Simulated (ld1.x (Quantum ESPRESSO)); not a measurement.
# Pseudopotential generation for zinc: TM, LDA (PW92)

Aim: build the potential from the settings below, then test how well it stands in for the atom: other configurations, scattering, ghost states and the plane-wave cutoff that it needs.

The numbers are computed with ld1.x (Quantum ESPRESSO) 7.5 (LDA (PW92), scalar-relativistic, spin-unpolarised reference atom).

### 1 Starting point

The settings as typed:

| Item | Value |
| --- | --- |
| element | zinc (Zn, Z = 30) |
| type | norm-conserving Troullier–Martins (Kleinman–Bylander form) |
| frozen core | [Ar] |
| valence charge | 12 |
| reference configuration | 3d10 4s1.75 4p0.25 |
| partial waves | 4s (bound): rc 1.55 bohr; 3d (bound): rc 1.00 bohr; 4p (bound): rc 3.25 bohr |
| local potential | the p channel |
| core correction | Bessel-smoothed model core, default radius (core density twice the valence density) |

An earlier all-electron run gives the scale for the radii.

All-electron outer shells of the reference configuration (LDA (PW92), scalar-relativistic, ld1.x):

```json
{"shell": "3s", "level (eV)": "-129.23", "outermost node (bohr)": "0.28", "outermost maximum (bohr)": "0.59"}
{"shell": "3p", "level (eV)": "-83.87", "outermost node (bohr)": "0.25", "outermost maximum (bohr)": "0.59"}
{"shell": "3d", "level (eV)": "-11.02", "outermost node (bohr)": "–", "outermost maximum (bohr)": "0.56"}
{"shell": "4s", "level (eV)": "-6.62", "outermost node (bohr)": "0.85", "outermost maximum (bohr)": "2.06"}
{"shell": "4p", "level (eV)": "-1.54", "outermost node (bohr)": "0.92", "outermost maximum (bohr)": "3.00"}
```

### 2 Generating the potential

Contents of Zn.in:

```
 &input
   title='Zn', zed=30., rel=1, dft='PW', iswitch=3,
   config='[Ar] 3d10 4s1.75 4p0.25',
   nld=3, rlderiv=3.55, eminld=-3.0, emaxld=5.0, deld=0.02
 /
 &inputp
   pseudotype=2, tm=.true., lloc=1,
   nlcc=.true., new_core_ps=.true.,
   file_pseudopw='Zn.UPF', file_wfcaegen='ae.wfc', file_wfcncgen='nc.wfc', file_beta='beta', file_chi='chi'
 /
3
4S  1  0   1.75   0.00  1.55  1.55  0.0
3D  3  2  10.00   0.00  1.00  1.00  0.0
4P  2  1   0.25   0.00  3.25  3.25  0.0
 &test
   configts(1)='3d10 4s1.75 4p0.25'
 /
```

Started as:

```console
$ ld1.x < Zn.in > Zn.out
```

What the program wrote to Zn.out (without the banner and most projector matrices):

```text
     Program LD1 v.7.5
     --------------------------- All-electron run ----------------------------

     Zn
     scalar relativistic calculation

     atomic number is 30.00
     dft =PW   lsd =0 sic =0 latt =0  beta=0.20 tr2=1.0E-14
     Exchange-correlation= PW
                           (   1   4   0   0   0   0   0)
     mesh =1201 r(mesh) =  99.36527 a.u. xmin = -7.00 dx = 0.01250
     1 Ry =  13.60569312 eV, c = 137.03599908

     n l     nl                  e(Ry)          e(Ha)          e(eV)
     1 0     1S 1( 2.00)      -698.8111      -349.4055     -9507.8093
     2 0     2S 1( 2.00)       -85.0193       -42.5097     -1156.7468
     2 1     2P 1( 6.00)       -73.7948       -36.8974     -1004.0288
     3 0     3S 1( 2.00)        -9.4982        -4.7491      -129.2291
     3 1     3P 1( 6.00)        -6.1641        -3.0820       -83.8668
     3 2     3D 1(10.00)        -0.8097        -0.4049       -11.0166
     4 0     4S 1( 1.75)        -0.4864        -0.2432        -6.6184
     4 1     4P 1( 0.25)        -0.1132        -0.0566        -1.5402

     final scf error:  9.8E-15 reached in  26 iterations

     Etot =   -3586.547672 Ry,   -1793.273836 Ha,  -48797.466990 eV

     Ekin =    3642.180083 Ry,    1821.090042 Ha,   49554.384514 eV
     Encl =   -8646.979417 Ry,   -4323.489708 Ha, -117648.148385 eV
     Eh   =    1555.743212 Ry,     777.871606 Ha,   21166.964722 eV
     Exc  =    -137.491550 Ry,     -68.745775 Ha,   -1870.667841 eV

     normalization and overlap integrals

     s(1S/1S) =  1.000000  <r> =   0.0504  <r2> =    0.0034  r(max) =   0.0329
     s(2S/2S) =  1.000000  <r> =   0.2266  <r2> =    0.0606  r(max) =   0.1894
     s(2P/2P) =  1.000000  <r> =   0.1985  <r2> =    0.0483  r(max) =   0.1513
     s(3S/3S) =  1.000000  <r> =   0.6824  <r2> =    0.5386  r(max) =   0.5908
     s(3P/3P) =  1.000000  <r> =   0.7141  <r2> =    0.6034  r(max) =   0.5908
     s(3D/3D) =  1.000000  <r> =   0.9098  <r2> =    1.1252  r(max) =   0.5620
     s(4S/4S) =  1.000000  <r> =   2.6082  <r2> =    7.9823  r(max) =   2.0623
     s(4P/4P) =  1.000000  <r> =   4.1093  <r2> =   20.7192  r(max) =   3.0006

     ------------------------ End of All-electron run ------------------------

     --------------------- Generating NC pseudopotential ---------------------

      Generating local pot.: lloc=1, matching radius rcloc =   3.2500

      Computing core charge for nlcc:

       r > 0.33 : true rho core
      Core charge pseudized with two Bessel functions
      Integrated core pseudo-charge :  14.17

      Wfc   4S  rcut= 1.566  Using Troullier-Martins method

      Wfc   3D  rcut= 0.999  Using Troullier-Martins method

     ------------------- End of pseudopotential generation -------------------

     [... the all-electron block is printed once more ...]


     Computing logarithmic derivative in   3.55222
     Computing logarithmic derivative in   3.55222
     Computing the partial wave expansion
     R is outside the sphere for l=    0 j= 0.00
       no projector for channel:   1
     R is outside the sphere for l=    2 j= 0.00

     ---------------------- Testing the pseudopotential ----------------------

     Zn
     scalar relativistic calculation

     atomic number is 30.00   valence charge is 12.00
     dft =PW   lsd =0 sic =0 latt =0  beta=0.20 tr2=1.0E-14
     mesh =1201 r(mesh) =  99.36527 xmin = -7.00 dx = 0.01250

     n l     nl             e AE (Ry)        e PS (Ry)    De AE-PS (Ry)
     3 2     3D   1(10.00)       -0.80970       -0.80971        0.00001
     1 0     4S   1( 1.75)       -0.48644       -0.48644       -0.00000
     2 1     4P   1( 0.25)       -0.11321       -0.11321        0.00000

     eps = 4.3E-15  iter =  9

     Etot =   -3586.547672 Ry,   -1793.273836 Ha,  -48797.466990 eV
     Etotps =  -178.316212 Ry,     -89.158106 Ha,   -2426.115663 eV

     Ekin =     191.182782 Ry,      95.591391 Ha,    2601.174257 eV
     Encl =    -226.447045 Ry,    -113.223523 Ha,   -3080.969007 eV
     Ehrt =     120.640534 Ry,      60.320267 Ha,    1641.398081 eV
     Ecxc =     -78.180702 Ry,     -39.090351 Ha,   -1063.702637 eV
     (Ecc =     -51.508219 Ry,     -25.754109 Ha,    -700.805016 eV)
     Epseu=    -185.511781 Ry,     -92.755890 Ha,   -2524.016357 eV

     ---------------------- End of pseudopotential test ----------------------
```

Wall time 1.4 s (1 thread of Neoverse-V2, shared host). This counts the later configuration tests of the new file too.

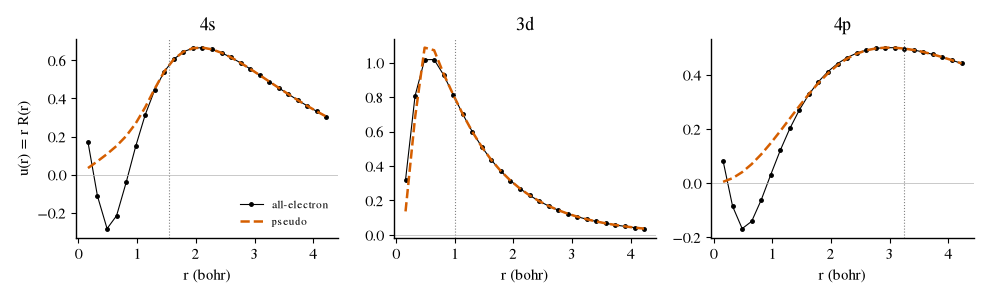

All-electron and pseudo partial waves (4s, 3d, 4p), with the matching radii dotted. The curves join 26 sampled radii, too few to resolve the innermost nodes.

[end of part 1 of 2]
